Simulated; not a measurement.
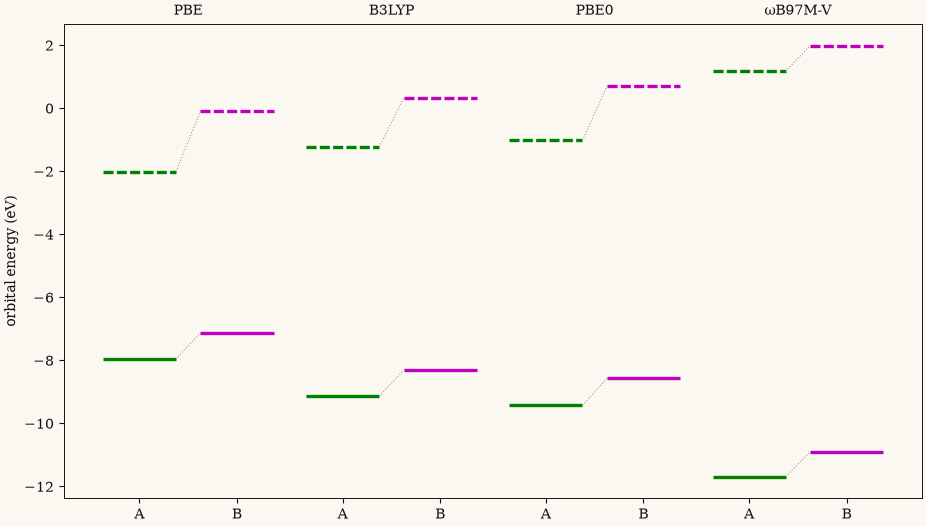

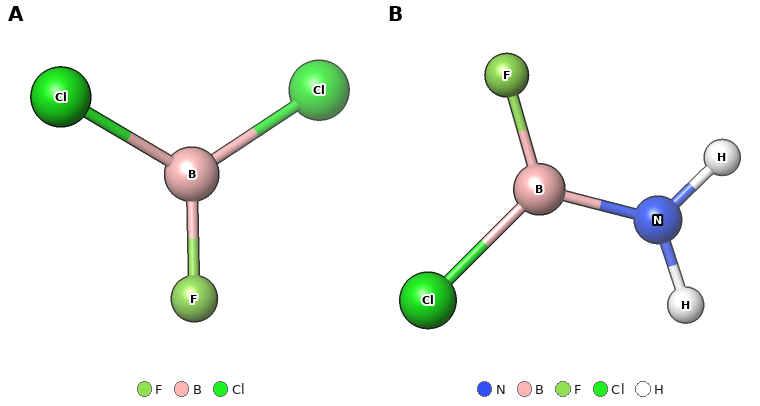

One change: A, BCl₂F (SMILES FB(Cl)Cl), becomes B, BNH₂ClF (SMILES NB(F)Cl). Cl on B is replaced by NH₂. HOMO (solid) and LUMO (dashed) computed in def2-TZVPP at PBE0-D4/def2-TZVP geometries, both minima by their frequencies, gas phase. Empty levels above zero depend strongly on the basis.

What does the change do to HOMO and LUMO?

Answer. PBE: the HOMO rises by 0.83 eV, the LUMO rises by 1.91 eV, and the separation goes from 5.94 to 7.03 eV. B3LYP: the HOMO rises by 0.82 eV, the LUMO rises by 1.55 eV, and the separation goes from 7.90 to 8.63 eV. PBE0: the HOMO rises by 0.86 eV, the LUMO rises by 1.72 eV, and the separation goes from 8.41 to 9.27 eV. ωB97M-V: the HOMO rises by 0.80 eV, the LUMO rises by 0.81 eV, and the separation goes from 12.87 to 12.88 eV.

Do the functionals agree on the effect?

Answer. They agree on the direction for both levels; the HOMO shift lies between 0.80 and 0.86 eV and the LUMO shift between 0.81 and 1.91 eV, while the separations themselves differ by up to 6.9 eV between functionals.
